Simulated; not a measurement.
## linear Pt chain, moments started antiparallel: one chain at several levels of theory

How many channels does the linear Pt chain, moments started antiparallel carry, and how sure is the answer?

Main program and level: unnamed code; DFT PBE, plane waves, PAW; relaxation of a chain's period, in the first sound run; inputs show where later runs differ.

## Step 1: The structure

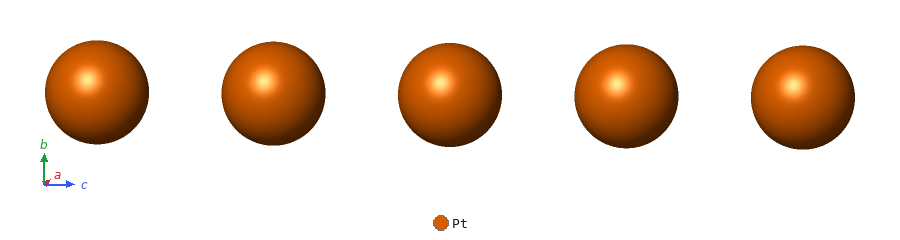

The cell as given, from the side, with the c axis across the page (platinum orange). 1×1×2 cells are drawn. Some periodic images of atoms are drawn too.

The cell holds 2 atoms: 2 Pt. Cell: a = 7.500 Å, b = 7.500 Å, c = 5.168 Å, α = 90.0°, β = 90.0°, γ = 90.0°. Vacuum lies along a and b. The structure's axis is c.

## Step 2: The relaxed wire, level PBE, cutoff 420 eV

Band widths follow the bond lengths, so the chain is relaxed first. The atoms and the third cell vector are free; the box across stays fixed as vacuum. Moments are seeded so that a magnetic state can form if it lies lower. A Fermi-Dirac smearing is set since the result may be a metal. The pressure printed is a third of the stress's trace over the whole box, vacuum included; only the stress along the axis is relaxed.

input.yaml reads:

```yaml
crystal:
  lattice:
    - [7.5, 0.0, 0.0]
    - [0.0, 7.5, 0.0]
    - [0.0, 0.0, 5.168]
  atoms:
    - { symbol: Pt, position: [0.5, 0.5, 0.0], spin: 0.6 }
    - { symbol: Pt, position: [0.5, 0.5, 0.5], spin: -0.6 }
magnetization:
  spin_polarized: true
kpoints:
  mp_grid: { grid: [1, 1, 16] }
scf:
  occupations: { method: fermi_dirac, width: 0.05 }
hamiltonian:
  xc: pbe
relax:
  cell: { fix: [a, b, alpha, beta, gamma] }
  max_steps: 60
```

Command:

```bash
$ dft run input.yaml --threads 4 --pin off --max-ram 8192MiB --backend cpu --events-out ev --progress --plain --runs-dir out
```

Numbers of over 12 decimals in the logs are rounded to 6 here.

The log of the run:

```text
Engine: dft, aarch64-unknown-linux-gnu
Pseudopotentials: kind: paw
Pseudopotential: Pt, paw, valence charge 18, recommended cutoff 420 eV (normal), Pt.paw
Functional definition: PBE
  parameter kappa = 0.804
  parameter beta = 0.066725
  exchange = pbe_x(kappa = kappa, mu = beta*pi^2/3)
  correlation = pbe_c(beta = beta)
Crystal: 2 atoms, lattice volume = 290.700 Å³
Basis set: ecut = 420 eV, 5729 PW (Γ), exchange–correlation on 108×108×72 points (8 copies of the dense FFT grid, shifted against one another)
Bands: 23, of which v1, the nominal top of the filled ones, is band 18 counted from 1 (17 counted from 0)
Symmetry: 16 space group operations
Space group: P4/mmm (ITA 123), of the structure as read, at distance tolerance 6.6e-5 Å
Magnetic group: BNS 123.348 (UNI 1008), of the structure as read, at distance tolerance 6.6e-5 Å
k-points: 9 of 16
Non-local potential: Pt, projectors of the file, l = 0: 3, l = 1: 2, l = 2: 2, l = 3: 1
PAW form: soft (Blöchl's): semilocal exchange-correlation on the pseudo side does not see the compensation charge
PAW one-centre angular grid: Pt, 590 points (default); XC on 64 Gauss nodes
Initial density: superposition of atomic densities (neutral atoms: chi_scale 0, normalization atom)
Starting moments: Σ|m| = 1.2 μB on 2 of 2 sites
Starting magnetic order: antiferromagnet; a translation exchanges its spin sublattices: spin-degenerate at every k-point
Initial wavefunctions: pseudopotential atomic-orbital guess
Functional: x = pbe(κ = 0.804, μ = 0.219515), c = pbe(β = 0.066725)
iter 1 solved again at ethr=2.91e-3 eV; its pass at ethr=3.10e-3 eV (dr2=1.05e0 eV) is discarded
SCF iter   1: F=—  HF=-25039.587309 eV  |F-HF|=—  |Δ(HF+E_count)|=         —  Δρ=1.21e-2 (↑1.21e-2 ↓1.21e-2)  dr2=1.05e0  dr2_m=4.20e-2  M=0.000 μB ∫|m|=0.744 μB  β_m=0.30  ethr=2.91e-3  ⟨swp⟩=1.0  Hψ=1165  notcnv=0
Mixer restart at iter 1: flushing history
preconditioner: auto → LDOS  [metal: Δε(μ)=0.112 eV  Ē_g=4.787 eV  σ=0.050 eV  W_gap=0.45  n_scr=38 (ndim 8)  ℏωp=9.7 eV  f_vac=0.709  D(μ)=9.71/eV (n_scr^D=68)]
spin=Collinear: LDOS preconditioning applied to the charge; magnetization (m = ρ↑ − ρ↓) channel mixes plain (no charge-response kernel on spin).
SCF iter   2: F=—  HF=-25039.756335 eV  |F-HF|=—  |Δ(HF+E_count)|=   1.69e-1  Δρ=7.88e-3 (↑7.88e-3 ↓7.88e-3)  dr2=3.43e-1  dr2_m=3.13e-2  M=0.000 μB ∫|m|=0.675 μB  β_m=0.52  ethr=2.91e-3  ⟨swp⟩=2.0  Hψ=235  notcnv=0
SCF iter   3: F=—  HF=-25040.115552 eV  |F-HF|=—  |Δ(HF+E_count)|=   3.59e-1  Δρ=2.62e-3 (↑2.62e-3 ↓2.62e-3)  dr2=8.15e-3  dr2_m=1.24e-2  M=0.000 μB ∫|m|=0.461 μB  β_m=0.76  ethr=9.54e-4  ⟨swp⟩=2.3  Hψ=365  notcnv=0
SCF iter   4: F=—  HF=-25040.197014 eV  |F-HF|=—  |Δ(HF+E_count)|=         —  Δρ=1.79e-3 (↑1.79e-3 ↓1.79e-3)  dr2=1.13e-3  dr2_m=8.12e-3  M=0.000 μB ∫|m|=0.118 μB  β_m=0.76  ethr=2.26e-5  ⟨swp⟩=2.0  Hψ=456  notcnv=0
Mixer restart at iter 4: flushing history
SCF iter   5: F=—  HF=-25040.197211 eV  |F-HF|=—  |Δ(HF+E_count)|=   1.97e-4  Δρ=7.52e-4 (↑7.52e-4 ↓7.52e-4)  dr2=2.31e-4  dr2_m=1.45e-3  M=0.000 μB ∫|m|=0.066 μB  β_m=0.88  ethr=3.14e-6  ⟨swp⟩=2.0  Hψ=408  notcnv=0
SCF iter   6: F=—  HF=-25040.197829 eV  |F-HF|=—  |Δ(HF+E_count)|=   6.18e-4  Δρ=2.57e-4 (↑2.57e-4 ↓2.57e-4)  dr2=3.96e-4  dr2_m=7.02e-5  M=0.000 μB ∫|m|=0.022 μB  β_m=0.79  ethr=6.41e-7  ⟨swp⟩=2.0  Hψ=408  notcnv=0
SCF iter   7: F=—  HF=-25040.197742 eV  |F-HF|=—  |Δ(HF+E_count)|=   8.72e-5  Δρ=5.53e-5 (↑5.53e-5 ↓5.53e-5)  dr2=3.54e-7  dr2_m=7.89e-6  M=0.000 μB ∫|m|=0.010 μB  β_m=0.90  ethr=6.41e-7  ⟨swp⟩=2.1  Hψ=387  notcnv=0
SCF iter   8: F=—  HF=-25040.197668 eV  |F-HF|=—  |Δ(HF+E_count)|=   7.37e-5  Δρ=9.72e-6 (↑9.72e-6 ↓9.72e-6)  dr2=3.37e-7  dr2_m=7.97e-8  M=0.000 μB ∫|m|=0.000 μB  β_m=0.82  ethr=9.83e-10  ⟨swp⟩=3.0  Hψ=482  notcnv=0
SCF iter   9: F=—  HF=-25040.197668 eV  |F-HF|=—  |Δ(HF+E_count)|=   2.16e-8  Δρ=2.97e-6 (↑2.97e-6 ↓2.97e-6)  dr2=1.18e-8  dr2_m=1.30e-8  M=0.000 μB ∫|m|=0.000 μB  β_m=0.91  ethr=9.35e-10  ⟨swp⟩=2.3  Hψ=342  notcnv=0
SCF iter  10: F=—  HF=-25040.197668 eV  |F-HF|=—  |Δ(HF+E_count)|=   2.23e-8  Δρ=3.30e-7 (↑3.30e-7 ↓3.30e-7)  dr2=6.59e-10  dr2_m=7.64e-11  M=0.000 μB ∫|m|=0.000 μB  β_m=0.87  ethr=3.28e-11  ⟨swp⟩=2.0  Hψ=358  notcnv=0
SCF iter  11: F=-25040.197668 eV  HF=-25040.197668 eV  |F-HF|=1.82e-11  |Δ(HF+E_count)|=  4.37e-11  Δρ=7.18e-8 (↑7.18e-8 ↓7.18e-8)  dr2=5.08e-11  dr2_m=6.61e-12  M=0.000 μB ∫|m|=0.000 μB  ethr=1.83e-12  ⟨swp⟩=1.0  Hψ=536  notcnv=0
WARN: the starting moments were not kept: the SCF closed with an absolute magnetisation of 7.7e-6 μB, where they sum to 1.2 μB in size (2 sites). That is at most 0.1 of that sum. Measured as dr2_m measures the in/out step, that magnetisation stands 4.7e-12 eV from none, at or under the dr2_threshold of 1.0e-7 eV: it is no larger than a step whose dr2_m would equal this threshold. The system may hold no moment; this S [...]
SCF 1 converged in 11 iterations: F = -25040.197668 eV  dr2 = 5.08e-11
  greatest PAW one-centre occupation: 1.000 electrons in one spin orbital (limit 2), on the Pt atom at site 1 (counted from 0), in its partial waves of l = 0
relax step   1: F+E_penalty+E_count = -25040.19766806 eV  Δ(F+E_penalty+E_count) = +0.000e0 eV  max|allowed force component| = 0.000e0 eV/Å  Δτ_max = 0.0000 Å  P = -2.189 GPa  Ω = 290.700 Å³  fix = [a, b, alpha, beta, gamma]  reactions: a -0.102, b -0.102 GPa  (11 SCF iters, dr2 threshold 1.00e-7 eV, accepted)
Crystal: 2 atoms, lattice volume = 276.528 Å³
Basis set: ecut = 420 eV, 5409 PW (Γ), exchange–correlation on 108×108×72 points (8 copies of the dense FFT grid, shifted against one another)
Initial density: handed on by an earlier stage of this run
Starting moments: Σ|m| = 1.2 μB on 2 of 2 sites; this step starts from the density that it was given
Initial wavefunctions: those handed on with the density
iter 1 solved again at ethr=4.38e-5 eV; its pass at ethr=3.10e-3 eV (dr2=1.58e-2 eV) is discarded
SCF iter   1: F=—  HF=-25040.677008 eV  |F-HF|=—  |Δ(HF+E_count)|=         —  Δρ=1.38e-3 (↑1.38e-3 ↓1.38e-3)  dr2=1.05e-2  dr2_m=3.62e-4  M=0.000 μB ∫|m|=0.017 μB  β_m=0.30  ethr=4.38e-5  ⟨swp⟩=1.3  Hψ=1189  notcnv=0
preconditioner: auto → LDOS  [metal: Δε(μ)=0.069 eV  Ē_g=5.329 eV  σ=0.050 eV  W_gap=0.33  n_scr=38 (ndim 8)  ℏωp=10.0 eV  f_vac=0.710  D(μ)=4.33/eV (n_scr^D=22)]
spin=Collinear: LDOS preconditioning applied to the charge; magnetization (m = ρ↑ − ρ↓) channel mixes plain (no charge-response kernel on spin).
[...]
SCF iter   6: F=-25040.838371 eV  HF=-25040.838371 eV  |F-HF|=3.83e-9  |Δ(HF+E_count)|=   3.70e-8  Δρ=7.98e-7 (↑7.98e-7 ↓7.98e-7)  dr2=6.51e-9  dr2_m=1.88e-10  M=0.000 μB ∫|m|=0.000 μB  β_m=0.86  ethr=4.64e-11  ⟨swp⟩=2.0  Hψ=726  notcnv=0
SCF iter   7: F=-25040.838371 eV  HF=-25040.838371 eV  |F-HF|=9.93e-10  |Δ(HF+E_count)|=   7.60e-9  Δρ=3.19e-7 (↑3.19e-7 ↓3.19e-7)  dr2=1.12e-9  dr2_m=2.25e-11  M=0.000 μB ∫|m|=0.000 μB  ethr=1.81e-11  ⟨swp⟩=1.0  Hψ=637  notcnv=0
the starting moments were not kept: the SCF closed with an absolute magnetisation of 4.3e-6 μB, where they sum to 1.2 μB in size (2 sites). That is at most 0.1 of that sum. Measured as dr2_m measures the in/out step, that magnetisation stands 3.2e-12 eV from none, at or under the dr2_threshold of 2.0e-7 eV: it is no larger than a step whose dr2_m would equal this threshold.
SCF 3 converged in 7 iterations: F = -25040.838371 eV  dr2 = 1.12e-9
relax step   3: F+E_penalty+E_count = -25040.83837131 eV  Δ(F+E_penalty+E_count) = -1.634e-1 eV  max|allowed force component| = 0.000e0 eV/Å  Δτ_max = 0.0000 Å  P = +0.259 GPa  Ω = 262.357 Å³  energy of the carried Pulay correction = +3.050e-3 eV  fix = [a, b, alpha, beta, gamma]  reactions: a -0.103, b -0.103 GPa  (7 SCF iters, dr2 threshold 2.00e-7 eV, accepted)
[...]
relax step   4: F+E_penalty+E_count = -25040.84386190 eV  Δ(F+E_penalty+E_count) = -5.491e-3 eV  max|allowed force component| = 0.000e0 eV/Å  Δτ_max = 0.0000 Å  P = -0.165 GPa  Ω = 265.123 Å³  energy of the carried Pulay correction = +2.750e-3 eV  fix = [a, b, alpha, beta, gamma]  reactions: a -0.104, b -0.104 GPa  (6 SCF iters, dr2 threshold 2.00e-7 eV, accepted)
[...]
relax step   5: F+E_penalty+E_count = -25040.84452391 eV  Δ(F+E_penalty+E_count) = -6.620e-4 eV  max|allowed force component| = 0.000e0 eV/Å  Δτ_max = 0.0000 Å  P = -0.071 GPa  Ω = 264.479 Å³  energy of the carried Pulay correction = +2.820e-3 eV  fix = [a, b, alpha, beta, gamma]  reactions: a -0.104, b -0.104 GPa  (5 SCF iters, dr2 threshold 2.00e-7 eV, accepted)
Basis set: ecut = 420 eV, 5191 PW (Γ), exchange–correlation on 108×108×64 points (8 copies of the dense FFT grid, shifted against one another)
Initial wavefunctions: pseudopotential atomic-orbital guess (no wavefunctions were taken with the density)
iter 1 solved again at ethr=1.93e-7 eV; its pass at ethr=3.10e-3 eV (dr2=6.94e-5 eV) is discarded
SCF iter   1: F=—  HF=-25040.841535 eV  |F-HF|=—  |Δ(HF+E_count)|=         —  Δρ=9.84e-5 (↑9.84e-5 ↓9.84e-5)  dr2=1.78e-5  dr2_m=7.05e-11  M=0.000 μB ∫|m|=0.000 μB  β_m=0.65  ethr=1.93e-7  ⟨swp⟩=3.6  Hψ=1520  notcnv=0
preconditioner: auto → LDOS  [metal: Δε(μ)=0.084 eV  Ē_g=5.690 eV  σ=0.050 eV  W_gap=0.37  n_scr=10 (ndim 8)  ℏωp=10.2 eV  f_vac=0.711  D(μ)=3.10/eV (n_scr^D=10)]
spin=Collinear: LDOS preconditioning applied to the charge; magnetization (m = ρ↑ − ρ↓) channel mixes plain (no charge-response kernel on spin).
SCF iter   2: F=—  HF=-25040.841334 eV  |F-HF|=—  |Δ(HF+E_count)|=   2.01e-4  Δρ=3.22e-5 (↑3.22e-5 ↓3.22e-5)  dr2=1.77e-6  dr2_m=1.17e-11  M=0.000 μB ∫|m|=0.000 μB  β_m=0.58  ethr=4.94e-8  ⟨swp⟩=2.4  Hψ=372  notcnv=0
SCF iter   3: F=—  HF=-25040.841335 eV  |F-HF|=—  |Δ(HF+E_count)|=   1.33e-6  Δρ=7.20e-6 (↑7.20e-6 ↓7.20e-6)  dr2=1.10e-7  dr2_m=1.35e-12  M=0.000 μB ∫|m|=0.000 μB  β_m=0.77  ethr=4.92e-9  ⟨swp⟩=2.3  Hψ=321  notcnv=0
SCF iter   4: F=—  HF=-25040.841336 eV  |F-HF|=—  |Δ(HF+E_count)|=   3.83e-7  Δρ=5.37e-7 (↑5.37e-7 ↓5.37e-7)  dr2=1.45e-9  dr2_m=3.77e-14  M=0.000 μB ∫|m|=0.000 μB  β_m=0.86  ethr=3.06e-10  ⟨swp⟩=2.0  Hψ=298  notcnv=0
SCF iter   5: F=—  HF=-25040.841335 eV  |F-HF|=—  |Δ(HF+E_count)|=   1.54e-7  Δρ=1.26e-7 (↑1.26e-7 ↓1.26e-7)  dr2=5.92e-11  dr2_m=5.41e-15  M=0.000 μB ∫|m|=0.000 μB  β_m=0.80  ethr=4.03e-12  ⟨swp⟩=2.2  Hψ=340  notcnv=0
SCF iter   6: F=—  HF=-25040.841335 eV  |F-HF|=—  |Δ(HF+E_count)|=  7.64e-11  Δρ=1.98e-8 (↑1.98e-8 ↓1.98e-8)  dr2=1.94e-12  dr2_m=7.21e-16  M=0.000 μB ∫|m|=0.000 μB  β_m=0.86  ethr=1.00e-12  ⟨swp⟩=1.9  Hψ=215  notcnv=0
SCF iter   7: F=-25040.841335 eV  HF=-25040.841335 eV  |F-HF|=3.64e-12  |Δ(HF+E_count)|=  1.46e-11  Δρ=3.82e-9 (↑3.82e-9 ↓3.82e-9)  dr2=1.07e-13  dr2_m=1.58e-17  M=0.000 μB ∫|m|=0.000 μB  ethr=1.00e-12  ⟨swp⟩=4.0  Hψ=855  notcnv=0
the starting moments were not kept: the SCF closed with an absolute magnetisation of 2.9e-9 μB, where they sum to 1.2 μB in size (2 sites). That is at most 0.1 of that sum. Measured as dr2_m measures the in/out step, that magnetisation stands 1.5e-18 eV from none, at or under the dr2_threshold of 2.0e-11 eV: it is no larger than a step whose dr2_m would equal this threshold.
SCF 6 converged in 7 iterations: F = -25040.841335 eV  dr2 = 1.07e-13
relax step   6: F+E_penalty+E_count = -25040.84133544 eV  Δ(F+E_penalty+E_count) = +3.188e-3 eV  max|allowed force component| = 0.000e0 eV/Å  Δτ_max = 0.0000 Å  P = -0.071 GPa  Ω = 264.479 Å³  fix = [a, b, alpha, beta, gamma]  reactions: a -0.102, b -0.102 GPa  stress off target by 8.04e-3 GPa on what of the cell is left free  SCF on the basis re-selected at this cell (its energy is not comparable with the rows above)  (7 SCF iters)
basis re-selected at this cell: Δ(F+E_penalty+E_count) = +3.188e-3 eV, ΔP = +0.000 GPa vs the last step (what re-selecting the basis moved, of the pressure what is left beyond the Pulay correction that the steps carried, after the strain that the cell walked since its last selection, with what the two solves' SCF thresholds leave and, on support functions, any second-order correction that the steps lacked; it is no measure of the basis error at this ecutwfc). The dense FFT grid was sized anew with the basis: this SCF ran on 54×54×32 points, the steps before it on 54×54×36, so part of this shift can come from that change (see relax.cell in the input reference). [rest of the remark cut]
SCF converged after 7 iterations
Magnetization: 0.0000 μB (18.0000 up, 18.0000 down)
Absolute magnetization: 0.0000 μB (∫|ρ↑−ρ↓|, with the PAW one-centre terms)
Spin contamination: 0.0000 ħ² per cell (⟨S²⟩ above its minimum at these occupations)
Per-site moments (μB) at R_I (Å): [(9.240166974414812e-10, 0.969756), (-9.240166974414812e-10, 0.969756)]
Free energy (F): -25040.841335 eV
Harris-Foulkes:  -25040.841335 eV  (|F-HF|=3.64e-12)
Internal energy: -25040.816755 eV  (E = F + TS)
E sigma→0 (E₀):  -25040.829045 eV
Entropy (-TS):   -0.024580 eV (-12.290 meV/atom)
Fermi energy:    -2.797300 eV
--- Per-component energies (eV) ---
  E_band       = -1151.814627
  E_kinetic    = 1273.147133
  E_local      = -10815.049591  (includes V_loc(G=0)·N_el)
  E_nonlocal   = 403.683918
  E_hartree    = 4583.278657
  E_xc         = -518.021368
  E_vxc        = -597.545411  (∫ρ·V_xc dr)
  E_paw        = -18910.617608  (= ΣΔE_a)
  E_vpaw       = -582.608362  (= ΣTr[D̂ρ^β])
  E_aug_tail   = 0.000397  (compensation charges beyond the density's cutoff)
  E_ewald      = -1057.238294
  E_smearing   = -0.024580  (= −TS)
  E_closure    = 0.000000  (closes the sum)
  Σ components = -25040.841335   (vs F -25040.841335, Δ=0.00e0)
--- Forces (eV/Å), atoms counted from 1 ---
  atom   1  Pt     0.00000000    -0.00000000     0.00000000
  atom   2  Pt     0.00000000     0.00000000     0.00000000
  max |Σ_I F_I| component: 2.02e-28 eV/Å
--- Stress (GPa, compression-positive) ---
       -0.102380       0.000000       0.000000
        0.000000      -0.102380       0.000000
        0.000000       0.000000      -0.008036
  P = ⅓ Tr σ = -0.0709 GPa (-0.709 kbar)
--- Relaxed structure (5 steps of the walk, 5 accepted, 1 SCFs on fresh bases) ---
  F+E_penalty+E_count = -25040.84133544 eV   max|allowed force component| = 0.000e0 eV/Å   (the final SCF, on the basis selected at the relaxed cell)
  cell:  # Å, volume = 264.4789 Å³
    - [7.5, 0.0, 0.0]
    - [0.0, 7.5, 0.0]
    - [0.0, 0.0, 4.701846]
  atoms:
    - { symbol: Pt, position: [0.5, 0.5, 0.0] }
    - { symbol: Pt, position: [0.5, 0.5, 0.5] }
```

Run time: 9.3 s. Hardware: 4 threads of Arm Neoverse V1, shared host; peak memory 0.57 GiB.

The steps of the relaxation:

| step | energy less that of the first step (eV) | largest force component (eV/Å) | pressure (GPa) | volume (Å³) |
| --- | --- | --- | --- | --- |
| 1 | 0.0000 | 0.0000 | -2.19 | 290.70 |
| 2 | -0.4773 | 0.0000 | -1.42 | 276.53 |
| 3 | -0.6407 | 0.0000 | 0.26 | 262.36 |
| 4 | -0.6462 | 0.0000 | -0.17 | 265.12 |
| 5 | -0.6469 | 0.0000 | -0.07 | 264.48 |
| 6* | -0.6437 | 0.0000 | -0.07 | 264.48 |

Relaxation steps marked * repeat the geometry before them on a plane-wave basis chosen anew for their cell, so energy and pressure can jump there.

Forces are held to the 16 operations that the run works with; a distortion that breaks them can't arise in this run.

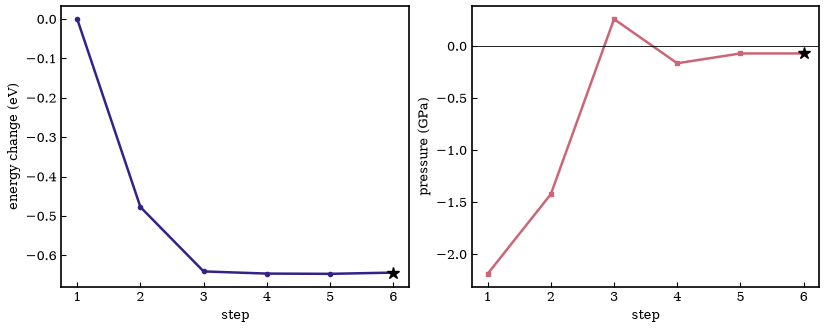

Energy and pressure along the relaxation. Stars mark steps on a basis chosen anew.

| cell as run | before | after | change |
| --- | --- | --- | --- |
| c (Å) | 5.168 | 4.702 | -9.0 % |

The relaxed structure:

```
Pt
1.0
     7.50000    0.00000    0.00000
     0.00000    7.50000    0.00000
     0.00000    0.00000    4.70185
Pt
2
Direct
  0.50000 0.50000 0.00000
  0.50000 0.50000 0.50000
```

Numbers from this step:

```yaml
energy_at_zero_smearing: -25040.8290 eV
cell_length_along_the_wire: 4.702 Å
```

The cell's length comes to 4.702 Å with no moment. The two atoms stand evenly on a line, so the true period is half of it.

(Continued in part 2 of 4.)

[Logs are printed without paths, hosts, clocks, repeated set-up lines and the standing remarks that a program may print on its own settings, such as how far it seeks lower states.]

[Hosts, paths, dates, database ids (printed as entryN), source tags and the programs' standing remarks are cut or masked in the printed files.]
